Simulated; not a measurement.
# Run report: ZnSe, Wannier-function calculation

ZnSe (Pm-3m, 2 atoms in the cell), computed with DFT, PBE, plane waves, PAW, no spin polarisation.

The structure was built on a prototype by a generator. The geometry comes from this level: r2SCAN. It belongs to a series of runs on one base structure; here: no frozen window.

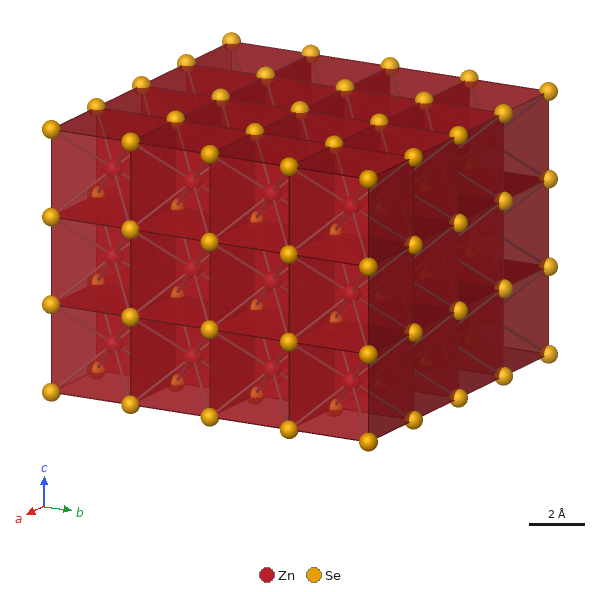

**Figure 1.** The structure as given in the input (polyhedral view of the cell of the calculation, repeated 3 × 3 × 2, seen at an oblique angle; polyhedra are completed across the faces of the cell). An atom can appear more than once, as a periodic image.

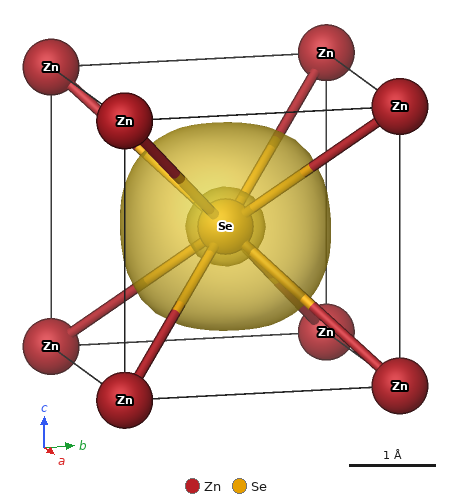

**Figure 2.** Isosurface of the electron localisation function at 0.55 (yellow), seen slightly off an axis. Core shells and regions of very low density are left out. Sticks mark near contacts. The outline is the cell set on symmetry axes. Values along the shortest contacts: Zn–Se (2.88 Å): the ELF peaks at about 0.80 in the valence shell of Se, 0.8 Å from its nucleus, and drops to about 0.15 between the two atoms. In a PAW calculation such maps are meaningful between the atoms, not at the nuclei.

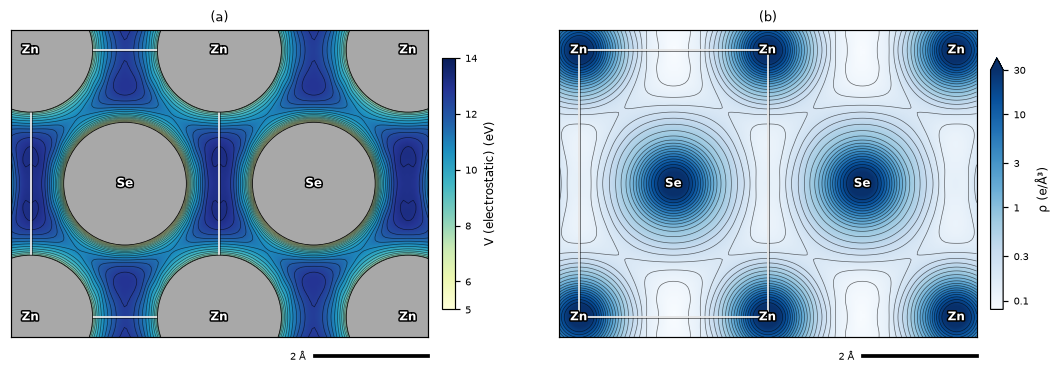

**Figure 3.** (a) electrostatic potential (local pseudopotential plus Hartree) felt by an electron; (b) valence charge density (pseudo) on the (011̄) plane of the conventional cell. Grey discs, where drawn, cover atomic cores. The section cuts through Zn and Se sites. Zn–Se (2.88 Å): the density is about 0.21 e/Å³ at the midpoint. Away from the nuclei the density in this plane falls to 0.08 e/Å³ at its lowest. Outside the cores the potential energy rises away from the atoms and is highest about 1.7 Å from the nearest atoms; outside the discs it spans about 8 eV, and its zero is arbitrary.

The input that produced these results follows, with the program's output.

## The input
```yaml
crystal:
  lattice:
    - [3.3251530431, 0.0, 0.0]
    - [0.0, 3.3251530431, 0.0]
    - [0.0, 0.0, 3.3251530431]
  atoms:
    - { symbol: Zn, position: [0.0, 0.0, 0.0] }
    - { symbol: Se, position: [0.5, 0.5, 0.5] }
kpoints:
  mp_grid: { grid: [6, 6, 6] }
  band_path:
    path:
      - [[0.0, 0.0, 0.0], [3.590931392747e-51, 0.5, -5.589496429227e-86], [0.5, 0.5, 2.141466279937e-51], [0.0, 0.0, 0.0], [0.5, 0.5, 0.5], [3.590931392747e-51, 0.5, -5.589496429227e-86]]
      - [[0.5, 0.5, 0.5], [0.5, 0.5, 2.141466279937e-51]]
    npoints: 10
hamiltonian:
  xc: pbe
scf:
  occupations: { method: fermi_dirac, width: 0.02 }
  n_extra_bands: 8
output:
  forces: false
  stress: false
  eigenvalues: true
  wannier:
    kmesh: [6, 6, 6]
    projections: [{ species: Zn, l: d, shell: 3 }, { species: Se, l: p, shell: 4 }]
    minimise: true
    write_hr: true
    conv_tol: 1.0e-08
    max_iter: 1000
    disentanglement: { window: [-15.34, 29.67] }
  write_density: true
  write_potential: true
  elf: true
  volumetric_format: npy
```

## File wannier.win
```
! dft wannier90 interface
! projections by site (counted from 0) and shell: 0 3D, 1 4P
! states of the run's bands (counted from 1): 1-28
num_bands = 28
num_wann  = 8
num_iter  = 2000
conv_tol = 1e-8
conv_window = 5
dis_win_min = -15.34
dis_win_max = 29.67
dis_num_iter = 10000
guiding_centres = true
write_hr = true

begin unit_cell_cart
Ang
             3.3251530431                      0.0                      0.0
                      0.0             3.3251530431                      0.0
                      0.0                      0.0             3.3251530431
end unit_cell_cart

begin atoms_frac
Zn                       0.0                      0.0                      0.0
Se                       0.5                      0.5                      0.5
end atoms_frac

mp_grid = 6 6 6
```

Launch command:
```bash
dft run input.yaml --threads 4 --pin off --max-ram 3686MiB --backend cpu --events-out ev --progress --plain --runs-dir out
```

## The program's output
```
scf.n_extra_bands = 8 over 14 filled bands (N_el = 28.0): the run solves 22 bands
Engine: dft, aarch64-unknown-linux-gnu
Pseudopotentials: kind: paw
Pseudopotential: Zn, paw, valence charge 12, recommended cutoff 420 eV (normal), Zn.paw
Pseudopotential: Se, paw, valence charge 16, recommended cutoff 420 eV (normal), Se.paw
Functional definition: PBE
  parameter kappa = 0.804
  parameter beta = 0.06672455060314922
  exchange = pbe_x(kappa = kappa, mu = beta*pi^2/3)
  correlation = pbe_c(beta = beta)
Crystal: 2 atoms, lattice volume = 36.765 Å³
Basis set: ecut = 420 eV, 739 PW (Γ)
Bands: 22, of which v1, the nominal top of the filled ones, is band 14 counted from 1 (13 counted from 0)
Symmetry: 48 space group operations
Space group: Pm-3m (ITA 221), of the structure as read, at distance tolerance 3.3e-5 Å
k-points: 20 of 216
Non-local potential: Zn, projectors of the file, l = 0: 2, l = 1: 2, l = 2: 3, l = 3: 1
Non-local potential: Se, projectors of the file, l = 0: 2, l = 1: 2, l = 2: 3, l = 3: 1
PAW form: soft (Blöchl's): semilocal exchange-correlation on the pseudo side does not see the compensation charge
PAW one-centre angular grid: Zn, 590 points (default); XC on 64 Gauss nodes
PAW one-centre angular grid: Se, 590 points (default); XC on 64 Gauss nodes
Initial density: superposition of atomic densities (neutral atoms: chi_scale 0, normalization atom), corrected by the library's trained network
Initial wavefunctions: pseudopotential atomic-orbital guess
Functional: x = pbe(κ = 0.804, μ = 0.2195149727645171), c = pbe(β = 0.06672455060314922)
SCF iter   1: F=—  HF=-8787.872005 eV  |F-HF|=—  |Δ(HF+E_count)|=         —  Δρ=1.80e-3  dr2=1.77e-3  ethr=1.77e-3  ⟨swp⟩=5.8  Hψ=2068  notcnv=0  defer=1
preconditioner: auto → none  [insulator: Δε(μ)=0.158 eV  Ē_g=15.600 eV  σ=0.020 eV  W_gap=0.71  n_scr=6 (ndim 8)  ℏωp=26.0 eV  f_vac=0.000  D(μ)=2.30/eV (n_scr^D=26)  ε∞_Penn≈3.8]
SCF iter   2: F=—  HF=-8787.871890 eV  |F-HF|=—  |Δ(HF+E_count)|=   1.14e-4  Δρ=1.73e-3  dr2=4.71e-4  ethr=6.31e-6  ⟨swp⟩=2.0  Hψ=881  notcnv=0  defer=48
SCF iter   3: F=—  HF=-8787.871712 eV  |F-HF|=—  |Δ(HF+E_count)|=   1.79e-4  Δρ=4.59e-4  dr2=3.90e-5  ethr=1.68e-6  ⟨swp⟩=2.0  Hψ=633  notcnv=0  defer=48
SCF iter   4: F=—  HF=-8787.871748 eV  |F-HF|=—  |Δ(HF+E_count)|=   3.63e-5  Δρ=1.40e-4  dr2=3.45e-6  ethr=1.39e-7  ⟨swp⟩=1.9  Hψ=483  notcnv=0  defer=48
SCF iter   5: F=—  HF=-8787.871754 eV  |F-HF|=—  |Δ(HF+E_count)|=   5.70e-6  Δρ=8.19e-5  dr2=1.58e-6  ethr=1.23e-8  ⟨swp⟩=2.0  Hψ=658  notcnv=0  defer=48
SCF iter   6: F=—  HF=-8787.871753 eV  |F-HF|=—  |Δ(HF+E_count)|=   5.09e-7  Δρ=2.31e-5  dr2=1.24e-7  ethr=5.65e-9  ⟨swp⟩=2.4  Hψ=611  notcnv=0  defer=48
SCF iter   7: F=-8787.871753 eV  HF=-8787.871753 eV  |F-HF|=4.03e-9  |Δ(HF+E_count)|=   4.69e-8  Δρ=4.01e-6  dr2=4.32e-9  ethr=3.57e-10  ⟨swp⟩=6.0  Hψ=1325  notcnv=0
SCF 1 converged in 7 iterations: F = -8787.871753 eV  dr2 = 4.32e-9
  greatest PAW one-centre occupation: 1.000 electrons in one spin orbital (limit 2), on the Se atom at site 1 (counted from 0), in its partial waves of l = 2
NSCF: frozen V_eff on 62 k-points
NSCF: frozen V_eff on 23 k-points
WARN: eigensolver did not converge in 2 slots of this pass, the one above among them; of largest residual over every band (k=20): 1 band(s) unlocked (lowest unlocked band 21, counted from 0; max residual 1.70e-5 eV among the unlocked bands, 1.70e-5 eV over every band); of lowest unlocked band (k=3): band 21
the Wannier pass solved 23 of the 216 points of its mesh, and has the states at the others by symmetry: states obtained by the crystal's operations at points that were solved too leave a residual of 2.94e-13 eV (read by the count's bands and the next), within 4.76e-6 eV
NSCF: frozen V_eff on 23 k-points
the Wannier pass solved 23 of the 216 points of its mesh, and has the states at the others by symmetry: states obtained by the crystal's operations at points that were solved too leave a residual of 6.51e-13 eV (read by the count's bands and the next), within 4.76e-6 eV
NSCF: frozen V_eff on 23 k-points
the Wannier pass solved 23 of the 216 points of its mesh, and has the states at the others by symmetry: states obtained by the crystal's operations at points that were solved too leave a residual of 4.42e-13 eV (read by the count's bands and the next), within 4.76e-6 eV
SCF converged after 7 iterations
Free energy (F): -8787.871753 eV
Harris-Foulkes:  -8787.871753 eV  (|F-HF|=4.03e-9)
Internal energy: -8787.869065 eV  (E = F + TS)
E sigma→0 (E₀):  -8787.870409 eV
Entropy (-TS):   -0.002689 eV (-1.344 meV/atom)
Fermi energy:    10.479030 eV
--- Per-component energies (eV) ---
  E_band       = -298.737180
  E_kinetic    = 248.602857
  E_local      = -3665.275688  (includes V_loc(G=0)·N_el)
  E_nonlocal   = 20.688053
  E_hartree    = 1714.050623
  E_xc         = -240.412937
  E_vxc        = -148.858773  (∫ρ·V_xc dr)
  E_paw        = -3741.347919  (= ΣΔE_a)
  E_vpaw       = -181.998123  (= ΣTr[D̂ρ^β])
  E_aug_tail   = -0.000997  (compensation charges beyond the density's cutoff)
  E_ewald      = -3124.173057
  E_smearing   = -0.002689  (= −TS)
  E_closure    = -0.000000  (closes the sum)
  Σ components = -8787.871753   (vs F -8787.871753, Δ=0.00e0)
--- Band table (eV; the first three rows and the last of 20) ---
  k-point 0: bands = ["-37.3679", "-37.3679", "-37.3649", "-37.3649", "-37.3649", "-4.1450", "3.4140", "3.4140", "3.7140", "3.7140", "3.7140", "9.2900", "9.2900", "9.2900", "9.3051", "16.3081", "16.3081", "21.7263", "21.7263", "21.7263", "26.1738", "26.1738"]
  k-point 1: bands = ["-37.3678", "-37.3670", "-37.3651", "-37.3651", "-37.3648", "-3.9001", "3.4258", "3.4277", "3.6655", "3.6655", "3.7173", "6.6980", "9.5893", "9.5893", "11.1202", "16.5798", "17.6167", "20.3024", "20.3024", "20.7355", "25.3646", "26.2999"]
  k-point 2: bands = ["-37.3678", "-37.3655", "-37.3655", "-37.3652", "-37.3648", "-3.3009", "3.2012", "3.4495", "3.5745", "3.5745", "3.7239", "4.6711", "10.2950", "10.2950", "12.4726", "16.5950", "17.3326", "18.1152", "18.1152", "22.4665", "23.5242", "26.8761"]
  k-point 19: bands = ["-37.3665", "-37.3665", "-37.3665", "-37.3625", "-37.3625", "-1.0602", "3.1161", "3.1161", "3.1161", "3.8348", "3.8348", "7.7708", "7.7708", "7.7708", "11.5495", "11.5495", "11.5495", "11.6677", "29.7329", "29.7329", "29.7329", "31.9818"]
Wannier search: line search 1 of at most 1000: gauge-dependent spread (as the search counts it) 0.0013812 Å², largest recent change 1.0e-2 Å² and fall left 1.5e-8 Å² against conv_tol 1.0e-8 Å², 0 stops escaped
```

## File rho_z.tsv
```
# z_ang	rho[e/angstrom^3]
# format = dft-planar-average/11
# lattice	3.325153043	0.000000000	0.000000000
# lattice	0.000000000	3.325153043	0.000000000
# lattice	0.000000000	0.000000000	3.325153043
# sites	2
# site	30	0.000000000	0.000000000	0.000000000
# site	34	1.662576522	1.662576522	1.662576522
0.000000	1.478954e0
0.138548	1.255697e0
0.277096	8.128348e-1
0.415644	4.799454e-1
0.554192	3.262453e-1
0.692740	2.780091e-1
0.831288	2.786747e-1
0.969836	3.207246e-1
1.108384	4.326412e-1
1.246932	6.722493e-1
1.385480	1.085997e0
1.524028	1.562934e0
1.662577	1.787379e0
1.801125	1.562934e0
1.939673	1.085997e0
2.078221	6.722493e-1
2.216769	4.326412e-1
2.355317	3.207246e-1
2.493865	2.786747e-1
2.632413	2.780091e-1
2.770961	3.262453e-1
2.909509	4.799454e-1
3.048057	8.128348e-1
3.186605	1.255697e0
```

## File v_z.tsv
```
# z_ang	v_es[eV]	v_tot[eV]
# format = dft-planar-average/11
# xc	pbe
# density_cutoff_ev	1680
# datasets	Zn=:simpson_from_first_knot:soft	Se=:simpson_from_first_knot:soft
# lattice	3.325153043	0.000000000	0.000000000
# lattice	0.000000000	3.325153043	0.000000000
# lattice	0.000000000	0.000000000	3.325153043
# sites	2
# site	30	0.000000000	0.000000000	0.000000000
# site	34	1.662576522	1.662576522	1.662576522
0.000000	3.736429e0	-7.464462e0
0.138548	3.978645e0	-7.096014e0
0.277096	4.669372e0	-6.165732e0
0.415644	5.661895e0	-4.894100e0
0.554192	6.739714e0	-3.514939e0
0.692740	7.567758e0	-2.516066e0
0.831288	7.784976e0	-2.364103e0
0.969836	7.444418e0	-2.903374e0
1.108384	6.970926e0	-3.640589e0
1.246932	6.736375e0	-4.223993e0
1.385480	6.668442e0	-4.635541e0
1.524028	6.644298e0	-4.906387e0
1.662577	6.641121e0	-4.995964e0
1.801125	6.644298e0	-4.906387e0
1.939673	6.668442e0	-4.635541e0
2.078221	6.736375e0	-4.223993e0
2.216769	6.970926e0	-3.640589e0
2.355317	7.444418e0	-2.903374e0
2.493865	7.784976e0	-2.364103e0
2.632413	7.567758e0	-2.516066e0
2.770961	6.739714e0	-3.514939e0
2.909509	5.661895e0	-4.894100e0
3.048057	4.669372e0	-6.165732e0
3.186605	3.978645e0	-7.096014e0
```

## File wannier.spreads.toml
```
omega_i_ang2 = 5.208474174620676
omega_d_ang2 = 0.0000000000000000000000000004802553626140587
omega_od_ang2 = 0.0013811865148698472
omega_total_ang2 = 5.209855361135546
least_projectability = 0.7913946207088695
b_vectors_match_mmn = true
n_iter = 7
converged = true
rejected_fitted_steps = 0
dis_converged = true
dis_n_iter = 250
dis_n_moved = 0

[[wannier]]
r = [-0.00000000000000009058773756812451, 0.00000000000000009071602497153994, -0.00000000000000015614670395646838]
spread = 0.27713125901865343

[[wannier]]
r = [-0.00000000000000012135596440958423, -0.000000000000000015955041907981166, 0.000000000000000003952963786517094]
spread = 0.2771312657588838

[[wannier]]
r = [0.00000000000000020164564505098682, 0.0000000000000002372359650425636, 0.00000000000000015500927852353456]
spread = 0.27818518792681296

[[wannier]]
r = [0.00000000000000008594542019589443, -0.00000000000000013627806888814803, -0.00000000000000010742607408124922]
spread = 0.2781851879270052

[[wannier]]
r = [0.00000000000000006836066163608946, 0.00000000000000005426982235093821, -0.00000000000000002945653065775591]
spread = 0.2781851879687451

[[wannier]]
r = [1.6625765215500243, 1.6625765215500232, 1.6625765215503938]
spread = 1.2736790668399003

[[wannier]]
r = [1.662576521550476, 1.6625765215500248, 1.6625765215500237]
spread = 1.2736791028468986

[[wannier]]
r = [1.6625765215500246, 1.6625765215504746, 1.6625765215500226]
spread = 1.2736791028479715

[[curvature_check]]
after_line_search = 7
omega_tilde_before_ang2 = 0.0013811865148698472
krylov_steps = 36
lowest_ritz_value_ang2 = -4.048520825867513e-14
residual_ang2 = 1.2979220601412333e-22
settled = true
first_negative_step = 12
curvature_along_ang2 = -4.04852082586751e-14
angle_rad = 0.0
omega_tilde_lowest_ang2 = 0.0013811865148698472
outcome = "no-descent"
```

## Key numbers

| quantity | value |
| --- | --- |
| outcome | converged |
| space group (tolerance 0.01 Å) | Pm-3m (221) |
| electrons treated | 28 |
| free energy | −8787.8718 eV |
| total spread of the Wannier functions | 5.210 Å² |
| Fermi energy | 10.479 eV |
| band gap | none (metallic) |
| hardware | 4 threads of Arm Neoverse V2, 24 GiB of memory available, shared host |
| wall time | 3.8 s (CPU time 12 s) |
| peak memory | 0.45 GiB |

## Notes

Settings chosen away from the usual ones: no frozen window. The program warns: the eigensolver left some states unconverged.
